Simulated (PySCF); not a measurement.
Geometry relaxation, with input and output: C₆H₈MoN₂O₂ (part 1 of 2)

The run: geometry relaxation of C₆H₈MoN₂O₂ (MoCp(NO)2Me), SMILES [CH3][Mo-]1234(<-[N]#[O+])(<-[N]#[O+])<-[cH]5[cH]->1[cH]->2[cH-]->3[cH]->45. Method and program: PBE0-D3(BJ)/def2-SVP geometry optimisation, gas phase (PySCF 2.14.0).

It belongs to a series of runs on one base structure; here: ligand: Cl to Me.

Figures and captions count atoms from 1; PySCF's output counts them from 0.

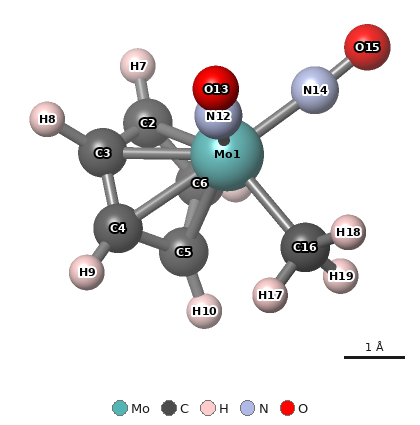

*The starting structure (ball-and-stick view, seen at a tilt; atoms are numbered from 1 in the order of the input). Sticks mark near contacts.*

Bond lengths as drawn: C–C 1.34 to 1.52 Å, C–H 1.04 to 1.19 Å, C–Mo 2.14 to 2.38 Å, Mo–N 1.71 to 1.86 Å and N–O 1.13 to 1.15 Å.

## The input
```
{"job": {"xc": "PBE0", "basis": "def2-SVP", "d3": "d3bj", "grid": 1, "maxiter": 30, "shake": 0.03, "kind": "geom"}, "charge": 0, "multiplicity": 1}
Mo     0.274140     0.269050    -0.528580
C      0.203000     1.325820     1.585750
C      1.207620     0.388590     1.528010
C      0.798480    -0.882540     1.367380
C     -0.715040    -0.753010     1.306330
C     -1.016780     0.654470     1.434990
H      0.349690     2.381270     1.848080
H      2.356030     0.615450     1.762380
H      1.218340    -1.815460     1.554090
H     -1.438150    -1.546400     1.398330
H     -2.018480     1.054390     1.628980
N      1.599610     0.245970    -1.616160
O      2.438180     0.255200    -2.370920
N     -0.549640     1.533840    -1.608370
O     -0.960880     2.327320    -2.326630
C     -0.802580    -1.255620    -1.568400
H     -0.397030    -2.231940    -1.282200
H     -0.730600    -1.241900    -2.658650
H     -1.878670    -1.331040    -1.369830
```

The first line tells a small driver script what to run in PySCF; the rest is the geometry in Å.

Launch command:
```bash
OMP_NUM_THREADS=1 python <driver script> task.json out
```

## The program's output
```
step   0  E = -560.61061164  max force = 0.132654
step   1  E = -560.65398314  max force = 0.030989
step   2  E = -560.66033521  max force = 0.014338
step   3  E = -560.66354271  max force = 0.013898
step   4  E = -560.66418383  max force = 0.006708
step   5  E = -560.66444334  max force = 0.002106
step   6  E = -560.66457999  max force = 0.002307
step   7  E = -560.66468606  max force = 0.002725
step   8  E = -560.66476065  max force = 0.001842
step   9  E = -560.66482219  max force = 0.001030
step  10  E = -560.66486509  max force = 0.000981
step  11  E = -560.66489929  max force = 0.001092
step  12  E = -560.66493072  max force = 0.000786
step  13  E = -560.66496418  max force = 0.001014
step  14  E = -560.66499897  max force = 0.001220
step  15  E = -560.66502741  max force = 0.000925
step  16  E = -560.66504415  max force = 0.000590
step  17  E = -560.66504938  max force = 0.000495
step  18  E = -560.66504918  max force = 0.000514
step  19  E = -560.66504945  max force = 0.000256
optimisation converged
```

## Trajectory as extended XYZ (Å, eV, eV/Å), 20 frames, from step=0 to step=19
```
19
Properties=species:S:1:pos:R:3:forces:R:3 step=0 energy=-15254.99176
Mo    0.2741    0.2691   -0.5286   -4.6807   2.3253   0.3656
C     0.2030    1.3258    1.5857   -0.4973   1.7839   0.3746
C     1.2076    0.3886    1.5280    6.8214   2.2227   1.9626
C     0.7985   -0.8825    1.3674   -5.8860  -1.3505   0.0695
C    -0.7150   -0.7530    1.3063    2.0264   1.1499   0.9303
C    -1.0168    0.6545    1.4350   -0.7225  -2.1151   0.7452
H     0.3497    2.3813    1.8481   -0.0844  -0.2032  -0.4230
H     2.3560    0.6155    1.7624   -2.5567  -0.2000  -0.7689
H     1.2183   -1.8155    1.5541    1.3674  -1.6119  -0.0405
H    -1.4382   -1.5464    1.3983   -0.2207  -0.4130  -0.4551
H    -2.0185    1.0544    1.6290    0.1760   0.0375  -0.5101
N     1.5996    0.2460   -1.6162   -0.3151  -0.3506   0.1877
O     2.4382    0.2552   -2.3709    3.5708   0.0301  -2.8919
N    -0.5496    1.5338   -1.6084    1.6119  -1.3573   0.9357
O    -0.9609    2.3273   -2.3266   -0.7184   0.8736  -0.4758
C    -0.8026   -1.2556   -1.5684   -0.0866  -1.1653  -0.1174
H    -0.3970   -2.2319   -1.2822    0.1350  -0.3334   0.1201
H    -0.7306   -1.2419   -2.6587    0.2591   0.3599  -0.3165
H    -1.8787   -1.3310   -1.3698   -0.1997   0.3174   0.3080
19
Properties=species:S:1:pos:R:3:forces:R:3 step=1 energy=-15256.17196
Mo    0.2551    0.2987   -0.5430    0.0278   0.7430  -1.5935
C     0.2061    1.3519    1.6031    0.0487  -0.1975   0.0130
C     1.2677    0.4158    1.5630    0.1897  -0.1227   0.3682
C     0.7197   -0.8779    1.4100   -1.3689  -0.9274   0.5707
C    -0.7196   -0.7480    1.3461    0.9722   0.4718   0.6621
C    -1.0174    0.6309    1.4726   -0.0874  -0.2286   0.3090
H     0.3328    2.4125    1.8104   -0.1308   0.1036  -0.2542
H     2.3197    0.6292    1.7229    0.1586   0.1240  -0.1314
H     1.1609   -1.8619    1.5626    0.5009   0.1505  -0.3770
H    -1.4459   -1.5583    1.3859    0.0698  -0.0210  -0.3469
H    -2.0204    1.0278    1.6197   -0.0293   0.1797  -0.3674
N     1.6649    0.2719   -1.7286   -0.7412  -0.3462   0.8485
O     2.5480    0.2790   -2.4799    0.1114   0.0847  -0.0469
N    -0.5119    1.5548   -1.5961    0.4196  -0.5542   0.2575
O    -0.9606    2.3807   -2.2679   -0.3392   0.5088  -0.1750
C    -0.8207   -1.3127   -1.5574    0.0546  -0.4572   0.0656
H    -0.4027   -2.2971   -1.2731    0.0280   0.1156   0.0439
H    -0.7426   -1.2545   -2.6559    0.0634   0.2012   0.1030
H    -1.8958   -1.3494   -1.3099    0.0522   0.1719   0.0509
19
Properties=species:S:1:pos:R:3:forces:R:3 step=2 energy=-15256.34481
Mo    0.2433    0.3029   -0.5543    0.2032   0.3538  -0.7373
C     0.2069    1.3459    1.5834    0.2477  -0.3020   0.0620
C     1.2709    0.3968    1.5688   -0.4521  -0.1836   0.0561
C     0.7032   -0.9060    1.4210   -0.0418  -0.0456   0.5280
C    -0.7021   -0.7391    1.3580   -0.3763  -0.2385   0.4025
C    -1.0240    0.6336    1.4580    0.3026  -0.0692   0.2111
H     0.3274    2.4156    1.7415   -0.0422   0.0726  -0.1593
H     2.3207    0.6142    1.6992    0.3427   0.1313  -0.0551
H     1.1813   -1.8864    1.5177    0.1767   0.3112  -0.2835
H    -1.4257   -1.5524    1.3517   -0.0067  -0.0025  -0.2419
H    -2.0273    1.0487    1.5436    0.0170   0.0542  -0.2383
N     1.6483    0.2572   -1.7179   -0.1328  -0.1955   0.2937
O     2.5488    0.2697   -2.4550   -0.1131   0.0249   0.1486
N    -0.5191    1.5624   -1.5884   -0.0143  -0.0109  -0.0433
O    -0.9977    2.4166   -2.2122   -0.1056   0.1754   0.0010
C    -0.8145   -1.3223   -1.5242   -0.0154  -0.2452   0.0239
H    -0.3856   -2.2982   -1.2320   -0.0153   0.0903  -0.0080
H    -0.7333   -1.2355   -2.6189   -0.0153   0.0366   0.0728
H    -1.8843   -1.3304   -1.2554    0.0411   0.0428  -0.0329
19
Properties=species:S:1:pos:R:3:forces:R:3 step=3 energy=-15256.43209
Mo    0.2299    0.3085   -0.5621   -0.1480   0.0548  -0.0729
C     0.2226    1.3375    1.5654    0.1548  -0.2557   0.0210
C     1.2817    0.3849    1.5708   -0.4041  -0.1565  -0.1235
C     0.6886   -0.9175    1.4420    0.7147   0.2173   0.2429
C    -0.7116   -0.7573    1.3829   -0.2402  -0.0230   0.0184
C    -1.0089    0.6237    1.4450   -0.0114   0.1409   0.2080
H     0.3341    2.4171    1.6596   -0.0203  -0.0024  -0.0416
H     2.3464    0.6142    1.6578   -0.1095  -0.0752  -0.0256
H     1.2250   -1.8690    1.4595   -0.0422   0.1059  -0.1043
H    -1.4363   -1.5678    1.3099    0.0185   0.0655  -0.0603
H    -2.0030    1.0668    1.4530   -0.0357   0.0086  -0.0653
N     1.6374    0.2417   -1.6880    0.3277  -0.0292  -0.2150
O     2.5654    0.2559   -2.3934   -0.1131  -0.0331   0.1698
N    -0.5456    1.5839   -1.5761   -0.1684   0.1986  -0.0259
O    -1.0573    2.4698   -2.1355    0.1374  -0.1782   0.1186
C    -0.8210   -1.3392   -1.4990    0.0070   0.0843   0.0493
H    -0.3823   -2.3052   -1.2028   -0.0139  -0.0046  -0.0196
H    -0.7433   -1.2299   -2.5888   -0.0364  -0.0707  -0.0241
H    -1.8847   -1.3246   -1.2157   -0.0171  -0.0472  -0.0499
19
Properties=species:S:1:pos:R:3:forces:R:3 step=4 energy=-15256.44953
Mo    0.2236    0.3118   -0.5639   -0.1742  -0.1399   0.0029
C     0.2249    1.3321    1.5631   -0.0020   0.0605   0.0130
C     1.2787    0.3825    1.5638   -0.0976  -0.0742  -0.0958
C     0.7033   -0.9190    1.4423    0.0739   0.3449   0.0880
C    -0.7076   -0.7540    1.3885   -0.0139  -0.1442  -0.0531
C    -1.0109    0.6272    1.4546    0.1293  -0.0532   0.0974
H     0.3360    2.4129    1.6420    0.0130  -0.0011  -0.0009
H     2.3402    0.6140    1.6360    0.0262  -0.0196   0.0058
H     1.2560   -1.8577    1.4304   -0.0717  -0.0196  -0.0449
H    -1.4312   -1.5614    1.2953   -0.0166   0.0048  -0.0106
H    -2.0033    1.0769    1.4467   -0.0006  -0.0405  -0.0193
N     1.6440    0.2360   -1.6765    0.1661   0.0441  -0.1246
O     2.5892    0.2409   -2.3573   -0.0465  -0.0434   0.1035
N    -0.5603    1.5925   -1.5630   -0.0421   0.1382  -0.0150
O    -1.0753    2.4870   -2.1034    0.0624  -0.0965   0.0495
C    -0.8300   -1.3435   -1.5000    0.0269   0.1383   0.0538
H    -0.3879   -2.3072   -1.2041    0.0010  -0.0278  -0.0001
H    -0.7582   -1.2415   -2.5908   -0.0104  -0.0414  -0.0311
H    -1.8941   -1.3359   -1.2189   -0.0232  -0.0294  -0.0183
19
Properties=species:S:1:pos:R:3:forces:R:3 step=5 energy=-15256.45659
Mo    0.2173    0.3127   -0.5657   -0.1048  -0.1083   0.0053
C     0.2259    1.3331    1.5619   -0.0934   0.0817   0.0062
C     1.2780    0.3858    1.5544    0.1039   0.0172  -0.0504
C     0.7076   -0.9118    1.4380   -0.0067   0.0662   0.0183
C    -0.7049   -0.7586    1.3882    0.0691  -0.0409  -0.0379
C    -1.0068    0.6216    1.4637   -0.0020   0.0232   0.0180
H     0.3357    2.4144    1.6361   -0.0003  -0.0079   0.0122
H     2.3403    0.6157    1.6188    0.0292  -0.0079   0.0100
H     1.2613   -1.8478    1.4118   -0.0224  -0.0632  -0.0223
H    -1.4269   -1.5663    1.2883   -0.0117  -0.0039   0.0130
H    -2.0005    1.0680    1.4544   -0.0084  -0.0257  -0.0047
N     1.6492    0.2357   -1.6684   -0.0066   0.0121   0.0123
O     2.6094    0.2292   -2.3260    0.0304  -0.0192   0.0268
N    -0.5670    1.5972   -1.5583    0.0332   0.0493   0.0043
O    -1.0797    2.4945   -2.0931   -0.0081   0.0115  -0.0096
C    -0.8369   -1.3395   -1.5004    0.0060   0.0558   0.0056
H    -0.3933   -2.3029   -1.2039   -0.0012  -0.0189   0.0040
H    -0.7692   -1.2475   -2.5931    0.0041  -0.0138  -0.0090
H    -1.9024   -1.3400   -1.2222   -0.0103  -0.0075  -0.0020
19
Properties=species:S:1:pos:R:3:forces:R:3 step=6 energy=-15256.46031
Mo    0.2106    0.3127   -0.5668   -0.0931  -0.0020  -0.0306
C     0.2240    1.3339    1.5612   -0.0678   0.0544  -0.0059
C     1.2812    0.3904    1.5444    0.1186   0.0764  -0.0156
C     0.7139   -0.9067    1.4319   -0.0429  -0.0992  -0.0257
C    -0.6997   -0.7616    1.3869    0.0726   0.0033  -0.0170
C    -1.0067    0.6173    1.4699    0.0085   0.0214  -0.0232
H     0.3311    2.4153    1.6347   -0.0060   0.0025   0.0150
H     2.3451    0.6200    1.6024   -0.0220   0.0032   0.0092
H     1.2652   -1.8443    1.3940   -0.0008  -0.0336  -0.0041
H    -1.4199   -1.5707    1.2854   -0.0005  -0.0102   0.0219
H    -2.0032    1.0574    1.4611   -0.0029  -0.0106   0.0072
N     1.6540    0.2336   -1.6558   -0.0877  -0.0253   0.0823
O     2.6308    0.2159   -2.2872    0.0663   0.0024  -0.0184
N    -0.5713    1.6041   -1.5562    0.0815  -0.0301   0.0256
O    -1.0804    2.5048   -2.0876   -0.0265   0.0457  -0.0208
C    -0.8450   -1.3358   -1.5029   -0.0076  -0.0185  -0.0181
H    -0.4022   -2.3006   -1.2063   -0.0056   0.0007   0.0050
H    -0.7785   -1.2509   -2.5969    0.0127   0.0091   0.0069
H    -1.9118   -1.3413   -1.2275    0.0033   0.0104   0.0065
19
Properties=species:S:1:pos:R:3:forces:R:3 step=7 energy=-15256.46320
Mo    0.2016    0.3125   -0.5685   -0.0637   0.0342  -0.0021
C     0.2199    1.3361    1.5590   -0.0083  -0.0405  -0.0197
C     1.2828    0.3960    1.5326    0.0570   0.0789   0.0096
C     0.7207   -0.9041    1.4234   -0.0291  -0.1401  -0.0466
C    -0.6928   -0.7662    1.3855    0.0305   0.0298  -0.0057
C    -1.0061    0.6113    1.4734   -0.0203   0.0227  -0.0380
H     0.3229    2.4179    1.6329   -0.0103  -0.0011   0.0132
H     2.3460    0.6275    1.5842    0.0008   0.0229   0.0092
H     1.2699   -1.8434    1.3726    0.0185   0.0139   0.0179
H    -1.4103   -1.5781    1.2859    0.0057  -0.0067   0.0228
H    -2.0060    1.0435    1.4662   -0.0062   0.0026   0.0194
N     1.6593    0.2286   -1.6362   -0.0756  -0.0548   0.0735
O     2.6569    0.2007   -2.2341    0.0594   0.0197  -0.0328
N    -0.5709    1.6114   -1.5555    0.0661  -0.0272   0.0025
O    -1.0736    2.5183   -2.0827   -0.0243   0.0511  -0.0224
C    -0.8557   -1.3319   -1.5073   -0.0177  -0.0599  -0.0261
H    -0.4166   -2.2989   -1.2105   -0.0061   0.0142   0.0051
H    -0.7873   -1.2501   -2.6017    0.0134   0.0207   0.0130
H    -1.9236   -1.3377   -1.2348    0.0100   0.0197   0.0072
19
Properties=species:S:1:pos:R:3:forces:R:3 step=8 energy=-15256.46523
Mo    0.1945    0.3112   -0.5700   -0.0472   0.0683  -0.0008
C     0.2139    1.3347    1.5567    0.0441  -0.0333  -0.0185
C     1.2835    0.4009    1.5240   -0.0126   0.0282   0.0234
C     0.7254   -0.9034    1.4167   -0.0003  -0.0947  -0.0478
C    -0.6879   -0.7706    1.3846   -0.0112   0.0047   0.0022
C    -1.0091    0.6051    1.4746   -0.0050   0.0024  -0.0363
H     0.3125    2.4166    1.6335   -0.0120   0.0048   0.0057
H     2.3463    0.6374    1.5726   -0.0223   0.0219   0.0036
H     1.2749   -1.8426    1.3594    0.0281   0.0343   0.0273
H    -1.4024   -1.5860    1.2904    0.0086  -0.0067   0.0128
H    -2.0118    1.0308    1.4717    0.0019   0.0076   0.0221
N     1.6652    0.2212   -1.6170   -0.0281  -0.0591   0.0319
O     2.6796    0.1890   -2.1870    0.0191   0.0245  -0.0178
N    -0.5648    1.6177   -1.5596    0.0448  -0.0113  -0.0024
O    -1.0582    2.5310   -2.0857   -0.0015   0.0159  -0.0064
C    -0.8655   -1.3285   -1.5134   -0.0178  -0.0547  -0.0138
H    -0.4328   -2.2981   -1.2160   -0.0041   0.0141   0.0034
H    -0.7919   -1.2446   -2.6072    0.0077   0.0165   0.0097
H    -1.9342   -1.3284   -1.2438    0.0079   0.0166   0.0017
19
Properties=species:S:1:pos:R:3:forces:R:3 step=9 energy=-15256.46690
Mo    0.1892    0.3099   -0.5712   -0.0234   0.0452   0.0078
C     0.2061    1.3328    1.5546    0.0529  -0.0414  -0.0086
C     1.2802    0.4044    1.5195   -0.0433  -0.0257   0.0247
C     0.7284   -0.9049    1.4116    0.0103   0.0041  -0.0274
C    -0.6852   -0.7771    1.3833   -0.0270  -0.0049   0.0073
C    -1.0132    0.5975    1.4734   -0.0141  -0.0185  -0.0195
H     0.2997    2.4150    1.6354   -0.0115   0.0003  -0.0033
H     2.3408    0.6481    1.5687   -0.0025   0.0164  -0.0033
H     1.2821   -1.8415    1.3536    0.0289   0.0364   0.0258
H    -1.3958   -1.5967    1.2956    0.0055  -0.0004  -0.0026
H    -2.0180    1.0180    1.4766    0.0006   0.0061   0.0150
N     1.6713    0.2136   -1.5992    0.0307  -0.0414  -0.0198
O     2.6984    0.1832   -2.1474   -0.0236   0.0165   0.0041
N    -0.5526    1.6230   -1.5663    0.0118   0.0230  -0.0081
O    -1.0330    2.5424   -2.0947    0.0160  -0.0161   0.0046
C    -0.8743   -1.3251   -1.5202   -0.0124  -0.0157   0.0069
H    -0.4497   -2.2975   -1.2218   -0.0007   0.0065   0.0008
H    -0.7934   -1.2363   -2.6128    0.0003   0.0034   0.0009
H    -1.9436   -1.3153   -1.2541    0.0016   0.0061  -0.0054
19
Properties=species:S:1:pos:R:3:forces:R:3 step=10 energy=-15256.46807
Mo    0.1873    0.3091   -0.5715   -0.0008   0.0097   0.0079
C     0.1978    1.3289    1.5541    0.0268   0.0020   0.0054
C     1.2756    0.4065    1.5202   -0.0460  -0.0468   0.0190
C     0.7295   -0.9058    1.4101    0.0154   0.0505  -0.0089
C    -0.6848   -0.7837    1.3815   -0.0153  -0.0169   0.0107
C    -1.0190    0.5897    1.4712   -0.0027  -0.0274  -0.0054
H     0.2861    2.4113    1.6381   -0.0086   0.0023  -0.0082
H     2.3345    0.6574    1.5720   -0.0023   0.0035  -0.0075
H     1.2905   -1.8379    1.3560    0.0183   0.0160   0.0154
H    -1.3916   -1.6069    1.2969    0.0027   0.0002  -0.0128
H    -2.0253    1.0069    1.4792    0.0022   0.0007   0.0038
N     1.6764    0.2087   -1.5884    0.0475  -0.0166  -0.0393
O     2.7095    0.1834   -2.1259   -0.0379   0.0024   0.0142
N    -0.5392    1.6265   -1.5724   -0.0032   0.0382  -0.0034
O    -1.0071    2.5498   -2.1054    0.0169  -0.0253   0.0055
C    -0.8795   -1.3217   -1.5254   -0.0078   0.0216   0.0181
H    -0.4618   -2.2963   -1.2256    0.0016  -0.0027  -0.0010
H    -0.7923   -1.2292   -2.6170   -0.0033  -0.0078  -0.0055
H    -1.9495   -1.3031   -1.2631   -0.0036  -0.0036  -0.0080
```

Run time: the PBE0-D3(BJ)/def2-SVP geometry optimisation behind this (19 atoms in its input) took 11 min (wall time) on one thread of Arm Neoverse V2, with a peak memory of 1.1 GiB. The host was shared with other jobs, which can slow a run.
